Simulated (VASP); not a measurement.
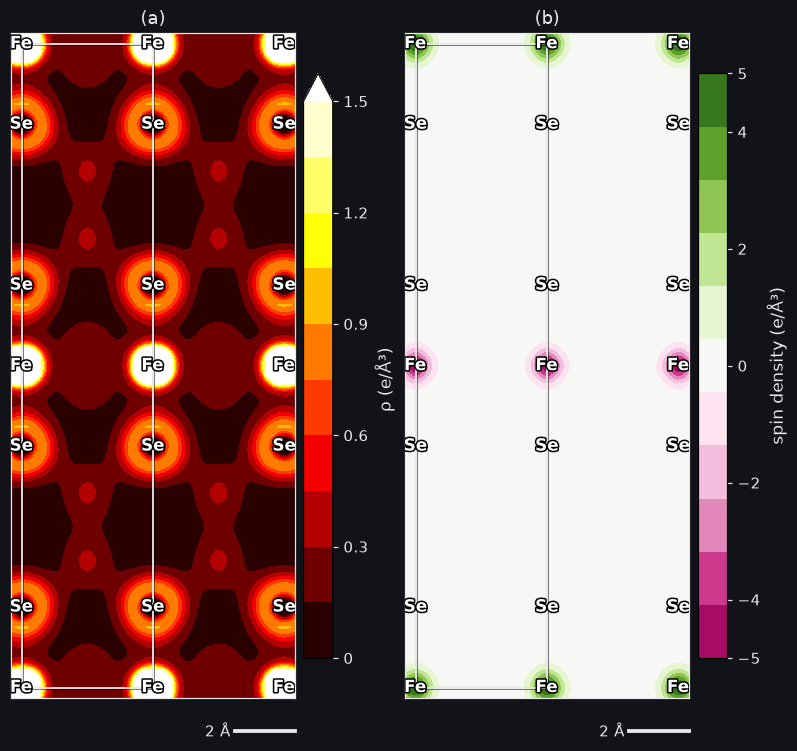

FeSe$_{2}$. (a) valence electron density; (b) spin density (up minus down) on the (100) plane of the cell of the magnetic structure.

Space group Fm-3m; a generated structure, not necessarily the stable one; built by placing these elements on a known structure type; spin-polarised.

Level of theory: VASP Kohn-Sham DFT of a periodic cell, LDA, DFT+U, VASP PAW LDA potentials, recommended in VASP 6.6.1.

In a PAW calculation such maps are meaningful between the atoms, not at the nuclei.

```
Fe Se
1.0
     3.07385    0.00000    3.07385
    -3.07385    3.07385    0.00000
   -12.29538  -12.29538   12.29538
Fe Se
6 12
Direct
  0.00000 0.00000 0.00000
  0.66667 0.33333 0.33333
  0.33333 0.66667 0.66667
  0.33333 0.66667 0.16667
  0.00000 0.00000 0.50000
  0.66667 0.33333 0.83333
  0.33333 0.66667 0.29167
  0.00000 0.00000 0.62500
  0.66667 0.33333 0.95833
  0.00000 0.00000 0.12500
  0.66667 0.33333 0.45833
  0.33333 0.66667 0.79167
  0.66667 0.33333 0.20833
  0.33333 0.66667 0.54167
  0.00000 0.00000 0.87500
  0.33333 0.66667 0.04167
  0.00000 0.00000 0.37500
  0.66667 0.33333 0.70833
```

Q: Interpret the plot.

A:
- Atoms in the plane: Fe and Se.
- Fe–Se (2.66 Å): ρ is about 0.3 e/Å³ halfway, with its minimum of 0.27 e/Å³ about 1.2 Å from Fe.
- Between the atoms the lowest density in this plane is 0.01 e/Å³.
- The spin density sits on Fe: +3.5 μB (×3) and −3.5 μB (×3) in one cell of 18 atoms, with smaller moments on Se (±0.18 μB): antiferromagnetic in this solution, which needn't be the ground state, with some nearest magnetic neighbours parallel and some opposed. The cell of the calculation (6 atoms) carries 0.0 μB of net spin moment.

The LDA+U single point behind this (6 atoms in its input) took 4.7 min of wall time on one MPI rank of AMD EPYC 9R45 (Zen 5). Launch command: `mpirun -np 1 vasp_std > vasp.out`. The host was shared with other jobs.
